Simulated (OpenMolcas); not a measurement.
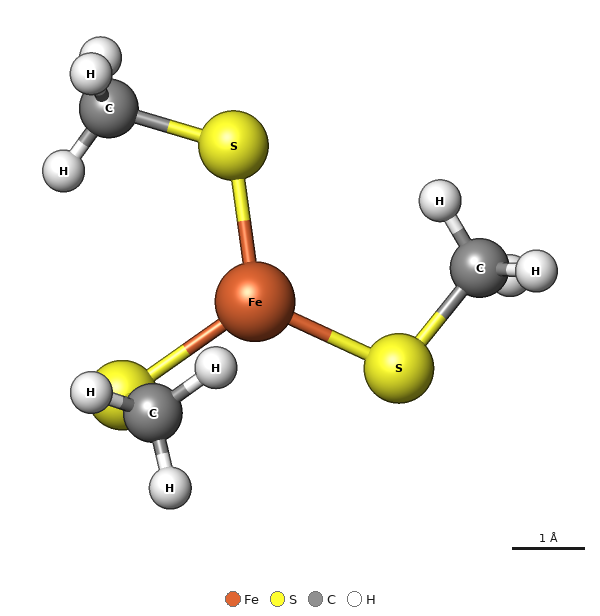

Figure 1. The structure (ball-and-stick view, seen at a tilt). Sticks mark near contacts.

Run report: C$_{3}$H$_{9}$FeS$_{3}$, single-point calculation (part 1 of 3)

- system: C$_{3}$H$_{9}$FeS$_{3}$ (Fe(SMe)3), multiplicity 6
- method: CASPT2/ANO-RCC-VDZ, DKH2 (OpenMolcas 26.06)

The geometry comes from this level: GFN2-xTB.

The input:
```
* C3H9FeS3 CASPT2
>>> EXPORT MOLCAS_PRINT=2

&gateway
  xbas
  Fe.ANO-RCC-VDZ
  S.ANO-RCC-VDZ
  C.ANO-RCC-VDZ
  H.ANO-RCC-VDZ
  End of Basis
  zmat
  Fe1
  S2 1 2.222197
  C3 2 1.816791 1 104.71256
  H4 3 1.086881 2 108.06602 1 -116.83823
  H5 3 1.086918 4 109.89458 2 117.85924
  H6 3 1.089401 4 110.45527 5 122.13649
  S7 1 2.198956 2 121.94908 3 0.58069
  C8 7 1.812522 1 114.5133 2 169.88541
  H9 8 1.086356 7 108.11743 1 -131.6347
  H10 8 1.086562 9 109.94808 7 118.25231
  H11 8 1.086885 9 110.35462 10 122.21894
  S12 1 2.262516 7 117.0353 8 4.58607
  C13 12 1.820925 1 80.9589 7 -109.80524
  H14 13 1.086519 12 108.86522 1 -116.41398
  H15 13 1.086467 14 110.26557 12 119.11162
  H16 13 1.119995 15 108.96005 14 -119.76754
  End of ZMAT
  ricd

&seward
  relativistic=R02E00

&rasscf
  fileorb=$CurrDir/step2.RasOrb
  spin=6
  nactel=5 0 0
  inactive=48
  ras2=5
  levshft=1
  orblisting=Nothing
  orbappear=Compact

&caspt2
  ipea=0
  imaginary=0.3
```

Run on 1 thread of AMD EPYC (Zen 5), 24 GiB of memory available, shared host.

Run as:
```bash
export MOLCAS_MEM=1860
pymolcas step12.inp > step12.log
```

Output:
```
--- Start Module: gateway ---

                                              &GATEWAY

                       available to each process: 1.9 GB of memory, 1 thread

++    Symmetry information:
      ---------------------

                    Character Table for C1

                             E
                    a        1  x, y, xy, Rz, z, xz, Ry, yz, Rx, I
--

++    Basis set information:
      ----------------------

      Basis set label: FE.ANO-RCC...5S4P2D.

      Electronic valence basis set:
      ------------------
      Associated Effective Charge  26.000000 au
      Associated Actual Charge     26.000000 au
      Nuclear Model: Point charge

      Shell  nPrim  nBasis  Cartesian Spherical Contaminant
         s      21       5        X
         p      15       4        X
         d      10       2                 X

      Basis set label: S.ANO-RCC...4S3P.

      Electronic valence basis set:
      ------------------
      Associated Effective Charge  16.000000 au
      Associated Actual Charge     16.000000 au
      Nuclear Model: Point charge

      Shell  nPrim  nBasis  Cartesian Spherical Contaminant
         s      17       4        X
         p      12       3        X

      Basis set label: C.ANO-RCC...3S2P.

      Electronic valence basis set:
      ------------------
      Associated Effective Charge   6.000000 au
      Associated Actual Charge      6.000000 au
      Nuclear Model: Point charge

      Shell  nPrim  nBasis  Cartesian Spherical Contaminant
         s      14       3        X
         p       9       2        X

      Basis set label: H.ANO-RCC...2S.

      Electronic valence basis set:
      ------------------
      Associated Effective Charge   1.000000 au
      Associated Actual Charge      1.000000 au
      Nuclear Model: Point charge

      Shell  nPrim  nBasis  Cartesian Spherical Contaminant
         s       8       2        X

      Basis set label: S.ANO-RCC...4S3P.

      Electronic valence basis set:
      ------------------
      Associated Effective Charge  16.000000 au
      Associated Actual Charge     16.000000 au
      Nuclear Model: Point charge

      Shell  nPrim  nBasis  Cartesian Spherical Contaminant
         s      17       4        X
         p      12       3        X

      Basis set label: C.ANO-RCC...3S2P.

      Electronic valence basis set:
      ------------------
      Associated Effective Charge   6.000000 au
      Associated Actual Charge      6.000000 au
      Nuclear Model: Point charge

      Shell  nPrim  nBasis  Cartesian Spherical Contaminant
         s      14       3        X
         p       9       2        X

      Basis set label: H.ANO-RCC...2S.

      Electronic valence basis set:
      ------------------
      Associated Effective Charge   1.000000 au
      Associated Actual Charge      1.000000 au
      Nuclear Model: Point charge

      Shell  nPrim  nBasis  Cartesian Spherical Contaminant
         s       8       2        X

      Basis set label: S.ANO-RCC...4S3P.

      Electronic valence basis set:
      ------------------
      Associated Effective Charge  16.000000 au
      Associated Actual Charge     16.000000 au
      Nuclear Model: Point charge

      Shell  nPrim  nBasis  Cartesian Spherical Contaminant
         s      17       4        X
         p      12       3        X

      Basis set label: C.ANO-RCC...3S2P.

      Electronic valence basis set:
      ------------------
      Associated Effective Charge   6.000000 au
      Associated Actual Charge      6.000000 au
      Nuclear Model: Point charge

      Shell  nPrim  nBasis  Cartesian Spherical Contaminant
         s      14       3        X
         p       9       2        X

      Basis set label: H.ANO-RCC...2S.

      Electronic valence basis set:
      ------------------
      Associated Effective Charge   1.000000 au
      Associated Actual Charge      1.000000 au
      Nuclear Model: Point charge

      Shell  nPrim  nBasis  Cartesian Spherical Contaminant
         s       8       2        X
--

++    Molecular structure info:
      -------------------------

                    ************************************************
                    **** Cartesian Coordinates / bohr, angstrom ****
                    ************************************************

     Center  Label                x              y              z                     x              y              z
        1      FE1              0.000000       0.000000       0.000000              0.000000       0.000000       0.000000
        2      S2               0.000000       0.000000       4.199344              0.000000       0.000000       2.222197
        3      C3               3.320669       0.000000       5.071283              1.757222       0.000000       2.683607
        4      H4               3.712836      -1.742319       6.085711              1.964748      -0.921996       3.220420
        5      H5               3.662268       1.613567       6.295429              1.937989       0.853863       3.331398
        6      H6               4.483060       0.123084       3.376639              2.372333       0.065133       1.786840
        7      S7               3.525774      -0.035735      -2.198907              1.865759      -0.018910      -1.163611
        8      C8               3.102611      -0.578776      -5.554176              1.641831      -0.306275      -2.939143
        9      H9               4.426563      -2.035427      -6.137082              2.342436      -1.077102      -3.247604
       10      H10              3.502154       1.170854      -6.551783              1.853260       0.619589      -3.467054
       11      H11              1.172234      -1.185431      -5.906568              0.620319      -0.627303      -3.125621
       12      S12             -3.607890      -0.929920      -2.097281             -1.909213      -0.492092      -1.109833
       13      C13             -4.150562       2.423418      -1.548233             -2.196383       1.282418      -0.819290
       14      H14             -5.796607       2.640519      -0.340289             -3.067432       1.397303      -0.180073
       15      H15             -4.469426       3.341838      -3.356590             -2.365119       1.768425      -1.776231
       16      H16             -2.477561       3.316738      -0.608793             -1.311069       1.755142      -0.322159

                    *************************************************
                    **** InterNuclear Distances / bohr, angstrom ****
                    *************************************************

     Atom centers         bohr        angstrom
    9 H9        8 C8      2.052915        1.086356
   15 H15      13 C13     2.053125        1.086467
   14 H14      13 C13     2.053223        1.086519
   10 H10       8 C8      2.053305        1.086562
    4 H4        3 C3      2.053907        1.086881
   11 H11       8 C8
    5 H5        3 C3      2.053977        1.086918
    6 H6        3 C3      2.058670        1.089401
   16 H16      13 C13     2.116484        1.119995
   10 H10       9 H9      3.362551        1.779385
    5 H5        4 H4      3.362813        1.779524
   15 H15      14 H14     3.369173        1.782890
   11 H11       9 H9      3.371392        1.784064
   11 H11      10 H10     3.375931        1.786466
    6 H6        4 H4      3.378172        1.787652
    6 H6        5 H5      3.378546        1.787850
   16 H16      15 H15     3.393899        1.795974
   16 H16      14 H14     3.397857        1.798069
    8 C8        7 S7      3.425170        1.812522
    3 C3        2 S2      3.433237        1.816791
   13 C13      12 S12     3.441050        1.820925
    7 S7        1 FE1     4.155425        2.198956
   16 H16       1 FE1     4.184458        2.214320
    2 S2        1 FE1     4.199344        2.222197
   12 S12       1 FE1     4.275536        2.262516
    9 H9        7 S7      4.507706        2.385375
    4 H4        2 S2      4.514333        2.388882
   10 H10       7 S7      4.517073        2.390332
    5 H5        2 S2      4.517674        2.390650
   15 H15      12 S12     4.536080        2.400390
   11 H11       7 S7      4.539571        2.402238
   14 H14      12 S12     4.541535        2.403277
    6 H6        2 S2      4.559585        2.412829
   16 H16      12 S12     4.639757        2.455253
   13 C13       1 FE1     5.049470        2.672065
    6 H6        1 FE1     5.613792        2.970691
    7 S7        6 H6      5.659358        2.994803
--

            Nuclear Potential Energy            791.81372996 au

--- Stop Module: gateway /rc=_RC_ALL_IS_WELL_ ---
--- Module gateway spent 1 second ---

--- Start Module: seward ---

                                              &SEWARD

                       available to each process: 1.9 GB of memory, 1 thread

               SEWARD will generate:
                  Multipole Moment integrals up to order  2
                  Kinetic Energy integrals
                  Nuclear Attraction integrals (point charge)
                  One-Electron Hamiltonian integrals
                  Velocity integrals
                  Relativistic Douglas-Kroll-Hess integrals:
                    - Parametrization         : EXP
                    - DKH order of Hamiltonian: 2
                    - DKH order of Properties : 0
                         - multipole moment operators
                         - electric potential operators
                         - contact operators
                  Orbital angular momentum around (  0.1672  -0.0073  -0.1761 )
                  Velocity quadrupole around (  0.1672  -0.0073  -0.1761 )
                  Atomic mean-field integrals
                  RI decomposed two-electron repulsion integrals stored Cholesky style
                   - acCD auxiliary basis
                   - CD Threshold:   1.00E-04

                   Integrals are discarded if absolute value <: 1.00E-14
                   Integral cutoff threshold is set to       <: 1.00E-16

            Nuclear Potential Energy            791.81372996 au

      Basis set specifications :
      Symmetry species         a
      Basis functions          111

--- Stop Module: seward /rc=_RC_ALL_IS_WELL_ ---
--- Module seward spent 2 seconds ---

--- Start Module: rasscf ---

                                              &RASSCF

                       available to each process: 1.9 GB of memory, 1 thread

      Header of the ONEINT file:
      --------------------------

      OrdInt status: non-squared

      Cartesian coordinates in angstrom:
      -----------------------------------------------------
      No.  Label        X            Y            Z
      -----------------------------------------------------
       1   FE1        0.00000000   0.00000000   0.00000000
       2   S2         0.00000000   0.00000000   2.22219700
       3   C3         1.75722224   0.00000000   2.68360737
       4   H4         1.96474795  -0.92199569   3.22041957
       5   H5         1.93798858   0.85386292   3.33139776
       6   H6         2.37233299   0.06513337   1.78684043
       7   S7         1.86575949  -0.01891003  -1.16361138
       8   C8         1.64183100  -0.30627484  -2.93914327
       9   H9         2.34243602  -1.07710164  -3.24760400
      10   H10        1.85326000   0.61958942  -3.46705436
      11   H11        0.62031949  -0.62730323  -3.12562114
      12   S12       -1.90921290  -0.49209242  -1.10983323
      13   C13       -2.19638303   1.28241757  -0.81928983
      14   H14       -3.06743236   1.39730273  -0.18007311
      15   H15       -2.36511854   1.76842459  -1.77623081
      16   H16       -1.31106870   1.75514205  -0.32215917
      -----------------------------------------------------
      Nuclear repulsion energy =  791.81372996

++    Wave function specifications:
      -----------------------------

      Number of closed shell electrons          96
      Number of electrons in active shells       5
      Max number of holes in RAS1 space          0
      Max nr of electrons in RAS3 space          0
      Number of inactive orbitals               48
      Number of active orbitals                  5
      Number of secondary orbitals              58
      Spin quantum number                      2.5
      State symmetry                             1
--

++    Orbital specifications:
      -----------------------

      Symmetry species                           1
                                                 a
      Frozen orbitals                            0
      Inactive orbitals                         48
      Active orbitals                            5
      RAS1 orbitals                              0
      RAS2 orbitals                              5
      RAS3 orbitals                              0
      Secondary orbitals                        58
      Deleted orbitals                           0
      Number of basis functions                111
--

++    CI expansion specifications:
      ----------------------------

      Number of CSFs                             1
      Number of determinants                     1
      Number of root(s) required                 1
      Root chosen for geometry opt.              1
      CI root used                               1

      highest root included in the CI            1
      max. size of the explicit Hamiltonian      1
--

++    Optimization specifications:
      ----------------------------

      RASSCF algorithm: LK RI/DF
      Maximum number of macro iterations       200
      Maximum number of SX iterations          100
      Threshold for RASSCF energy            1.000E-08
      Threshold for max MO rotation          1.000E-01
      Threshold for max BLB element          1.000E-04
      Level shift parameter                  1.000E+00
      Make Quasi-Newton update
--

      The MO-coefficients are taken from the file:
      step2.RasOrb
      Title: RASSCF average (pseudo-natural) orbitals

      Total molecular charge    0.00

      ************************************************************************************************************************
      *                                            Wave function control section                                             *
      ************************************************************************************************************************

                                         RASSCF iterations: Energy and convergence statistics
                                         ----------------------------------------------------

          iter iter root      energy       change     param      element    value   shift minimum  type update hh:mm:ss
 Nr of preliminary CI iterations:   1
      Total energies have been shifted. Add                -2000.00 au
        1   1    3    1  -585.98781539    0.00E+00   1.06E-05   41  49 1 -1.34E-05   0.92   0.00    SX    NO    0:00:00
        2   1    3    1  -585.98781539   -2.02E-09  -1.05E-05   41  49 1 -1.33E-05   0.92   0.00    SX    NO    0:00:00
        3   1    3    1  -585.98781539   -1.49E-09   1.04E-05   41  49 1 -1.32E-05   0.92   0.00    SX    NO    0:00:00
        4   1    3    1  -585.98781539   -1.24E-09   1.03E-05   41  49 1 -1.31E-05   0.92   0.00    SX    NO    0:00:00
      Convergence after  4 iterations
        5   1    3    1  -585.98781539   -1.09E-09   1.03E-05   41  49 1 -1.29E-05   0.92   0.00    SX    NO    0:00:00

      ************************************************************************************************************************
                                                      Wave function printout:
                       occupation of active orbitals, and spin coupling of open shells (u,d: Spin up or down)
      ************************************************************************************************************************

      Note: transformation to natural orbitals
      has been made, which may change the order of the CSFs.

      printout of CI-coefficients larger than  0.05 for root  1
      energy=   -2585.987815
      conf/sym  11111     Coeff  Weight
             1  uuuuu   1.00000 1.00000

      Natural orbitals and occupation numbers for root  1
      sym 1:   1.000000   1.000000   1.000000   1.000000   1.000000

      ************************************************************************************************************************
      *                                                    Final results                                                     *
      ************************************************************************************************************************

++    Final optimization conditions:
      ------------------------------

      Average CI energy                           -2585.98781539
      RASSCF energy for state  1                  -2585.98781539
      Super-CI energy                                -0.00000000
      RASSCF energy change                           -0.00000000
      Max change in MO coefficients               1.121E-05
      Max non-diagonal density matrix element     1.031E-05
      Maximum BLB matrix element                 -1.293E-05
      (orbital pair  41,  49 in symmetry   1)
      Norm of electronic gradient            2.676E-05
--

      Final state energy(ies):
      ------------------------

::    RASSCF root number  1 Total energy:  -2585.98781539
      Von Neumann Entropy (Root   1) =  2.50000

      Mulliken population analysis for root number:  1
      -----------------------------------------------
```

The OpenMolcas run behind this (16 atoms in its input) needed 7.5 s of wall time on one thread of AMD EPYC 9B45 (Zen 5). The machine was shared with other jobs, which can slow a run.
